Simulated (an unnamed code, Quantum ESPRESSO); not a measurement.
## TaBi: heat capacity C_V against temperature, fitted and tested on a withheld row

The structure was built from a prototype and need not be the compound's stable phase.

System: TaBi, 1 Bi and 1 Ta in the cell, space group Pm-3m. Cell as run: a = 3.442, b = 3.442, c = 3.442 Å, angles 90.0, 90.0, 90.0°, 2 atoms.

Method: DFT LDA, scalar-relativistic, plane waves, PseudoDojo norm-conserving pseudopotentials (Quantum ESPRESSO 7.5). Settings shared by all rows: cutoff 70 Ry, 10×10×10 k-mesh, Marzari-Vanderbilt occupations, smearing width 0.02 Ry, 2×2×2 q-mesh, acoustic sum rule “simple”, DOS mesh 13×13×13. QE PseudoDojo and the unnamed code, PAW differ by 0.9 cm⁻¹ in the root mean square and by 1.6 cm⁻¹ at most, 1.2 % of the highest mode compared (acoustic modes at Γ left out; ph.x's values are those before the sum rule); the two use different potentials, and the cell was not relaxed for the second set. These are harmonic frequencies at zero temperature: anharmonic shifts and linewidths and thermal expansion are left out. Spin-orbit coupling is left out, which can matter for the heavy elements here. The q mesh stands for a supercell only 6.9 Å across, so branches between the solved wavevectors are rough.

Harmonic thermodynamic functions per atom, summed over the density of states scaled to three modes an atom; melting is ignored.

Computed values, one withheld:

```tsv
temperature (K)	heat capacity C_V (J/mol-atom/K)
0	0.00
50	13.66
100	21.00
200	23.86
300	24.45
400	?
500	24.76
600	24.82
700	24.85
800	24.87
900	24.89
1000	24.90
```

Q: Choose a law, fit it, and give the withheld heat capacity C_V (temperature = 400 K).

**Law.** At high temperature the harmonic heat capacity approaches 3R as C_V = 3R (1 − Θ²/20T² + b/T⁴), a parabola in 1/T², with Θ the second-moment Debye temperature. Only rows above 0.85 × 3R are used. In symbols, C_V = c0 + c1 w + c2 w², w = 10⁴/T², with heat capacity C_V in J/mol-atom/K.

**Fit.** Least squares on 8 rows gives c0 = 24.9437, c1 = -4.5499 and c2 = 0.8631.

```tsv
temperature (K)	w	computed	fit	computed − fit
200	0.25	23.86	23.860	0.000
300	0.11111	24.45	24.449	0.001
500	0.04	24.76	24.763	-0.003
600	0.027778	24.82	24.818	0.002
700	0.020408	24.85	24.851	-0.001
800	0.015625	24.87	24.873	-0.003
900	0.012346	24.89	24.888	0.002
1000	0.01	24.90	24.898	0.002
```

The intercept, 24.94, stands against 3R = 24.94 J/(mol K). From the linear term, Θ = √(−20 × 10⁴ c1 / c0) = 191 K.

**Prediction.** At temperature = 400 K, w = 0.0625, so the law predicts 24.663 J/mol-atom/K. The computed value is 24.66 J/mol-atom/K, within one unit of its last digit of the prediction. The row lies between fitted rows, so this is an interpolation. The miss is of the size of the rounding of the printed values.

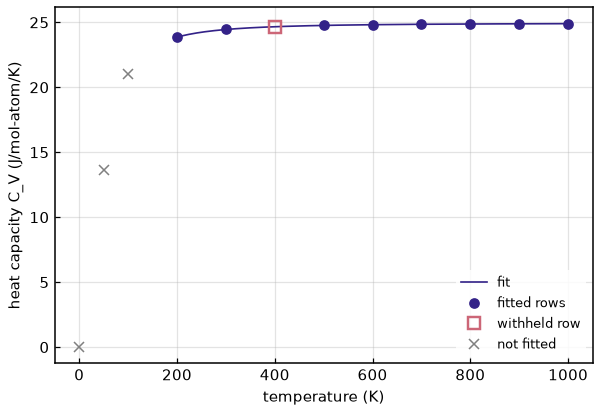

The rows, the fitted law and the withheld row.

Measured cost of this study's runs, whether or not they are used above (LDA, TaBi, 2 atoms, k-mesh 10×10×10, cutoff 70 Ry), on shared hosts:

| program | run | q-mesh | hardware | wall time |
| --- | --- | --- | --- | --- |
| Quantum ESPRESSO's pw.x | SCF | – | 4 MPI ranks of Intel Xeon Platinum 8375C at 2.90GHz (Ice Lake) | 8.4 s |
| Quantum ESPRESSO's ph.x | phonons by linear response | 2×2×2 | 4 MPI ranks of Intel Xeon Platinum 8375C at 2.90GHz (Ice Lake) | 12 min |
| Quantum ESPRESSO's matdyn.x | phonon density of states | 2×2×2 | 1 thread of Intel Xeon Platinum 8375C at 2.90GHz (Ice Lake) | 3.2 s |

Each time is that of one step. Some steps read the files of earlier runs, which need not all be listed here.

[Host names and launcher messages were left out of these logs when they were recorded.]

[Logs are printed without paths, hosts, clocks, repeated set-up lines and the standing remarks that a program may print on its own settings, such as how far it seeks lower states.]

[Hosts, paths, dates, database ids (printed as entryN), source tags and the programs' standing remarks are cut or masked in the printed files.]
